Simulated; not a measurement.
CmP: single-point calculation

CmP (2 atoms in the cell), computed with DFT PBE, scalar-relativistic, plane waves, PAW, spin-polarised.

The structure was built on a prototype by a generator; it need not be a known phase. Figures and captions count atoms from 1; the log counts them from 0 in places.

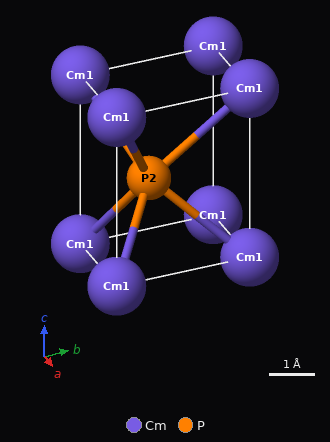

*The structure as given in the input (ball-and-stick view of the cell of the calculation, seen slightly off an axis; atoms are numbered from 1 in the order of the input).*

Near neighbours in the crystal (not all of them lie inside the picture): Cm has 6 P at 3.02 Å; P has 6 Cm at 3.02 Å.

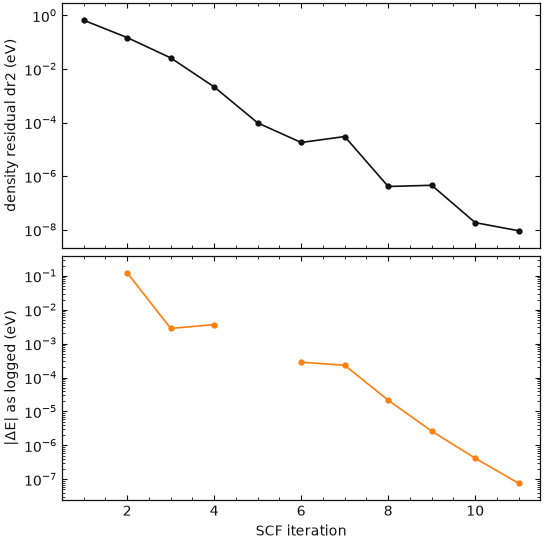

*Convergence of the self-consistent field: density residual dr2 and size of the energy change against the SCF iteration.*

The residual falls almost steadily, with no more than small rises.

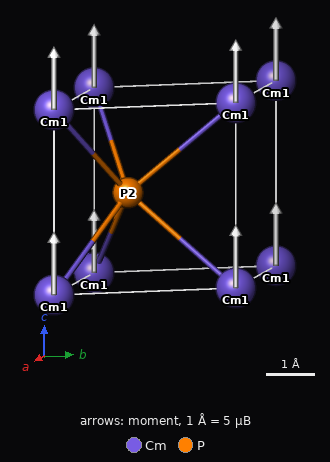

*Magnetic moments of the sites as white arrows (ball-and-stick view of the cell of the calculation, seen slightly off an axis; atoms are numbered from 1 in the order of the input); small moments hardly show. The run is collinear, so the axis drawn is arbitrary.*

Site moments: Cm1 (6.74 μB); P2 (−0.07 μB). They are counted near the atoms and needn't add up to the moment of the cell.

The input and output of the run follow.

## The input
```yaml
crystal:
  lattice:
    - [3.9914864759, 0.0, 0.0]
    - [-1.995743238, 3.4567286869, 0.0]
    - [0.0, 0.0, 3.8954930457]
  atoms:
    - { symbol: Cm, position: [0.0, 0.0, 0.0], spin: 7.0 }
    - { symbol: P, position: [0.6666666667, 0.3333333333, 0.5] }
basis:
  ecutwfc: 420
  ecutrho_ratio: 4
kpoints:
  mp_grid: { grid: [6, 6, 6] }
hamiltonian:
  xc: pbe
scf:
  occupations: { method: gaussian, width: 0.05 }
output:
  forces: true
  stress: true
  eigenvalues: true
  populations: true
magnetization:
  spin_polarized: true
```

## Log
```
Cm: projections on atomic orbitals take those of the free atom [Xe 4f14 5d10] 5f7 6s2 6p6 6d1 7s2, of charge +0.00 (hamiltonian.pseudopotentials.projection_atoms); the dataset's partial waves leave at most 1.5e-4 of an orbital's norm unspanned inside its sphere
Engine: dft, x86_64-unknown-linux-gnu
Pseudopotentials: kind: paw
Pseudopotential: Cm, paw, valence charge 18, recommended cutoff 420 eV (normal), Cm.paw
Pseudopotential: P, paw, valence charge 5, recommended cutoff 420 eV (normal), P.paw
Functional definition: PBE
  parameter kappa = 0.804
  parameter beta = 0.06672455060314922
  exchange = pbe_x(kappa = kappa, mu = beta*pi^2/3)
  correlation = pbe_c(beta = beta)
Crystal: 2 atoms, lattice volume = 53.748 Å³
Basis set: ecut = 420 eV, 1057 PW (Γ), exchange–correlation on 54×54×54 points (8 copies of the dense FFT grid, shifted against one another)
Bands: 19, of which v1, the nominal top of the filled ones, is band 12 counted from 1 (11 counted from 0)
Symmetry: 12 space group operations
Space group: P-6m2 (ITA 187), of the structure as read, at distance tolerance 3.8e-5 Å
Magnetic group: BNS 187.209 (UNI 1439), of the structure as read, at distance tolerance 3.8e-5 Å
k-points: 28 of 216 (time reversal used)
Non-local potential: Cm, projectors of the file, l = 0: 3, l = 1: 2, l = 2: 2, l = 3: 3
Non-local potential: P, projectors of the file, l = 0: 2, l = 1: 2, l = 2: 2
PAW form: soft (Blöchl's): semilocal exchange-correlation on the pseudo side does not see the compensation charge
PAW one-centre angular grid: Cm, 590 points (default); XC on 64 Gauss nodes
PAW one-centre angular grid: P, 110 points (default); XC on 64 Gauss nodes
Initial density: superposition of atomic densities (chi_scale 0.1, normalization cell, long waves kept (reshape's long-wave potential 0.00 eV rms))
Starting moments: Σ|m| = 7 μB on 1 of 2 sites
Initial wavefunctions: pseudopotential atomic-orbital guess
Functional: x = pbe(κ = 0.804, μ = 0.2195149727645171), c = pbe(β = 0.06672455060314922)
iter 1 solved again at ethr=2.88e-3 eV; its pass at ethr=3.10e-3 eV (dr2=6.62e-1 eV) is discarded
SCF iter   1: F=—  HF=-16952.216408 eV  |F-HF|=—  |Δ(HF+E_count)|=         —  Δρ=1.50e-2 (↑1.50e-2 ↓1.44e-2)  dr2=6.62e-1  dr2_m=1.89e-2  M=7.000 μB ∫|m|=7.072 μB  β_m=0.30  ethr=2.88e-3  ⟨swp⟩=1.0  Hψ=6506  notcnv=0
Mixer restart at iter 1: flushing history
preconditioner: auto → none  [insulator: Δε(μ)=0.140 eV  Ē_g=10.681 eV  σ=0.050 eV  W_gap=0.57  n_scr=8 (ndim 8)  ℏωp=23.2 eV  f_vac=0.000  D(μ)=0.41/eV (n_scr^D=0)  ε∞_Penn≈5.7]
SCF iter   2: F=—  HF=-16952.093582 eV  |F-HF|=—  |Δ(HF+E_count)|=   1.23e-1  Δρ=8.95e-3 (↑8.95e-3 ↓8.46e-3)  dr2=1.49e-1  dr2_m=6.18e-3  M=7.000 μB ∫|m|=7.111 μB  β_m=0.41  ethr=2.88e-3  ⟨swp⟩=2.2  Hψ=1628  notcnv=0
SCF iter   3: F=—  HF=-16952.096390 eV  |F-HF|=—  |Δ(HF+E_count)|=   2.81e-3  Δρ=4.06e-3 (↑3.83e-3 ↓4.06e-3)  dr2=2.60e-2  dr2_m=1.19e-3  M=7.000 μB ∫|m|=7.130 μB  β_m=0.45  ethr=6.46e-4  ⟨swp⟩=3.0  Hψ=2293  notcnv=0  defer=8
SCF iter   4: F=—  HF=-16952.100041 eV  |F-HF|=—  |Δ(HF+E_count)|=   3.65e-3  Δρ=1.42e-3 (↑1.42e-3 ↓1.31e-3)  dr2=2.14e-3  dr2_m=2.94e-4  M=7.000 μB ∫|m|=7.145 μB  β_m=0.48  ethr=1.13e-4  ⟨swp⟩=2.6  Hψ=1932  notcnv=0  defer=8
SCF iter   5: F=—  HF=-16952.102220 eV  |F-HF|=—  |Δ(HF+E_count)|=         —  Δρ=5.22e-4 (↑5.22e-4 ↓4.36e-4)  dr2=9.68e-5  dr2_m=8.72e-5  M=7.000 μB ∫|m|=7.153 μB  β_m=0.48  ethr=9.32e-6  ⟨swp⟩=2.5  Hψ=1939  notcnv=0  defer=10
Mixer restart at iter 5: flushing history
SCF iter   6: F=—  HF=-16952.102504 eV  |F-HF|=—  |Δ(HF+E_count)|=   2.84e-4  Δρ=3.02e-4 (↑3.02e-4 ↓3.01e-4)  dr2=1.80e-5  dr2_m=3.86e-5  M=7.000 μB ∫|m|=7.156 μB  β_m=0.74  ethr=4.21e-7  ⟨swp⟩=2.5  Hψ=1600  notcnv=0  defer=15
SCF iter   7: F=—  HF=-16952.102733 eV  |F-HF|=—  |Δ(HF+E_count)|=   2.30e-4  Δρ=1.27e-4 (↑9.62e-5 ↓1.27e-4)  dr2=3.00e-5  dr2_m=2.74e-6  M=7.000 μB ∫|m|=7.158 μB  β_m=0.66  ethr=7.84e-8  ⟨swp⟩=2.2  Hψ=1719  notcnv=0  defer=15
SCF iter   8: F=—  HF=-16952.102755 eV  |F-HF|=—  |Δ(HF+E_count)|=   2.15e-5  Δρ=6.14e-5 (↑6.14e-5 ↓4.47e-5)  dr2=4.10e-7  dr2_m=1.31e-6  M=7.000 μB ∫|m|=7.159 μB  β_m=0.72  ethr=7.84e-8  ⟨swp⟩=2.0  Hψ=1700  notcnv=0  defer=15
SCF iter   9: F=—  HF=-16952.102757 eV  |F-HF|=—  |Δ(HF+E_count)|=   2.62e-6  Δρ=2.29e-5 (↑1.35e-5 ↓2.29e-5)  dr2=4.54e-7  dr2_m=4.97e-8  M=7.000 μB ∫|m|=7.159 μB  β_m=0.73  ethr=1.78e-9  ⟨swp⟩=2.6  Hψ=1883  notcnv=0  defer=15
SCF iter  10: F=—  HF=-16952.102758 eV  |F-HF|=—  |Δ(HF+E_count)|=   4.18e-7  Δρ=7.51e-6 (↑5.14e-6 ↓7.51e-6)  dr2=1.83e-8  dr2_m=1.77e-8  M=7.000 μB ∫|m|=7.159 μB  β_m=0.79  ethr=1.78e-9  ⟨swp⟩=2.1  Hψ=1726  notcnv=0  defer=15
SCF iter  11: F=-16952.102758 eV  HF=-16952.102758 eV  |F-HF|=4.89e-9  |Δ(HF+E_count)|=   7.58e-8  Δρ=3.49e-6 (↑1.62e-6 ↓3.49e-6)  dr2=9.09e-9  dr2_m=1.85e-9  M=7.000 μB ∫|m|=7.159 μB  ethr=7.97e-11  ⟨swp⟩=3.8  Hψ=4829  notcnv=0
SCF 1 converged in 11 iterations: F = -16952.102758 eV  dr2 = 9.09e-9
  greatest PAW one-centre occupation: 0.994 electrons in one spin orbital (limit 2), on the Cm atom at site 0 (counted from 0), in its partial waves of l = 0
SCF converged after 11 iterations
Magnetization: 7.0000 μB (15.0000 up, 8.0000 down)
Absolute magnetization: 7.1588 μB (∫|ρ↑−ρ↓|, with the PAW one-centre terms)
Spin contamination: 0.0496 ħ² per cell (⟨S²⟩ above its minimum at these occupations)
Per-site moments (μB) at R_I (Å): [(6.73962815028097, 1.244654841929451), (-0.07296747467789214, 1.244654841929451)]
Free energy (F): -16952.102758 eV
Harris-Foulkes:  -16952.102758 eV  (|F-HF|=4.89e-9)
Internal energy: -16952.101869 eV  (E = F + TS)
E sigma→0 (E₀):  -16952.102313 eV
Entropy (-TS):   -0.000889 eV (-0.445 meV/atom)
Fermi energy:    10.604459 eV
--- Per-component energies (eV) ---
  E_band       = -25.639350
  E_kinetic    = 422.926219
  E_local      = -2137.852557  (includes V_loc(G=0)·N_el)
  E_nonlocal   = 818.010571
  E_hartree    = 805.030192
  E_xc         = -236.061535
  E_vxc        = -251.021077  (∫ρ·V_xc dr)
  E_paw        = -14476.842871  (= ΣΔE_a)
  E_vpaw       = -487.757615  (= ΣTr[D̂ρ^β])
  E_aug_tail   = 0.000004  (compensation charges beyond the density's cutoff)
  E_ewald      = -2147.311891
  E_smearing   = -0.000889  (= −TS)
  E_closure    = 0.000000  (closes the sum)
  Σ components = -16952.102758   (vs F -16952.102758, Δ=0.00e0)
--- Forces (eV/Å), atoms counted from 1 ---
  atom   1  Cm     0.00000000     0.00000000    -0.00000000
  atom   2  P     -0.00000000    -0.00000000     0.00000000
  max |Σ_I F_I| component: 2.78e-17 eV/Å
--- Stress (GPa, compression-positive) ---
       -3.039386       0.000000      -0.000000
        0.000000      -3.039386       0.000000
       -0.000000       0.000000     -12.775317
  P = ⅓ Tr σ = -6.2847 GPa (-62.847 kbar)
--- Band table (eV; the first three rows and the last of 56) ---
  k-point 0 ↑: bands = ["-41.0717", "-10.9290", "-10.9290", "-10.8069", "0.4693", "7.5791", "7.6923", "7.7492", "7.7492", "7.8044", "7.8044", "7.8833", "9.8028", "9.8028", "9.9448", "11.0589", "13.0303", "14.8588", "14.8588"]
  k-point 1 ↑: bands = ["-41.0705", "-10.9224", "-10.9224", "-10.8868", "0.7707", "7.5112", "7.6171", "7.7097", "7.7097", "7.8266", "7.8266", "7.8836", "8.6837", "10.0059", "10.0059", "11.9951", "13.4396", "13.4396", "13.8969"]
  k-point 2 ↑: bands = ["-41.0680", "-11.0410", "-10.9091", "-10.9091", "1.4941", "6.5338", "7.6279", "7.6279", "7.6304", "7.8584", "7.8843", "7.8998", "7.8998", "10.4105", "10.4105", "12.4275", "12.4275", "13.6589", "15.1654"]
  k-point 27 ↓: bands = ["-37.3007", "-8.4482", "-8.4060", "-8.3263", "1.8317", "7.7346", "8.4256", "10.0025", "11.3470", "11.6169", "11.6718", "11.7333", "11.7401", "11.8023", "11.8445", "13.2174", "14.8180", "16.7430", "18.1132"]
--- Löwdin populations: 2 sites ---
  site symbol       q [e]    m [muB]
     0     Cm     17.6425     7.1125
     1      P      5.3119    -0.1216
  spilling = 0.001985 (of n_electrons = 23.000000)
```

## File populations.tsv
```
# site	symbol	l	j	q_up	q_dn
# orbitals = lowdin
# n_electrons = 23.000000
# spilling = 0.001985
# projection_atom_Cm: [Xe 4f14 5d10] 5f7 6s2 6p6 6d1 7s2
0	Cm	0_6S	-	0.984287	0.986340
0	Cm	0_7S	-	0.283008	0.241812
0	Cm	1_6P	-	2.987309	2.980632
0	Cm	2_6D	-	1.156423	0.837348
0	Cm	3_5F	-	6.966475	0.218828
1	P	0_3S	-	0.737407	0.746267
1	P	1_3P	-	1.857734	1.970474
```

## Key numbers

```tsv
quantity	value
outcome	converged
space group (tolerance 0.01 Å)	P-6m2 (187)
electrons treated	23
free energy	−16952.1028 eV
Fermi energy	10.604 eV
gap on the k-point mesh	0.01 eV
net moment of the cell	7.00 μB
integrated absolute moment	7.16 μB
pressure	−6.28 GPa
largest force (length of the vector)	under 0.001 eV/Å
hardware	2 threads of an x86-64 CPU, shared host
wall time	8.6 s (CPU time 14 s)
peak memory	0.43 GiB
```

## Notes

The electronic state found may not be the lowest one. Spin–orbit coupling is left out, which matters for Cm.
